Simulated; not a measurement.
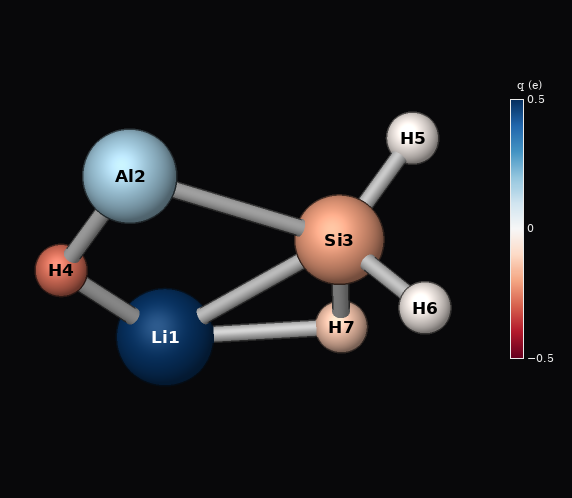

Atoms are coloured by their Mulliken charges. Computed geometry: PBE-D4/def2-SVP optimisation. No frequency run is at hand to confirm it as a minimum. Level of theory: RKS PBE-D4/def2-SVP.

Which atom carries the highest charge (most positive or least negative)?

Li1 (0.49 e).

And the lowest?

H4 (−0.28 e).

List the Mulliken charges.

```tsv
atom	value (e)
Li1	0.49
Al2	0.17
Si3	−0.20
H4	−0.28
H5	−0.02
H6	−0.02
H7	−0.13
```

Mulliken values depend strongly on the basis set and can even reverse the polarity of a bond.

Time and hardware: the run behind this (7 atoms in its input) took 25 s (wall time) on 2 threads of Arm Neoverse V1. The host was shared, so the time is rough. The program was a development build.
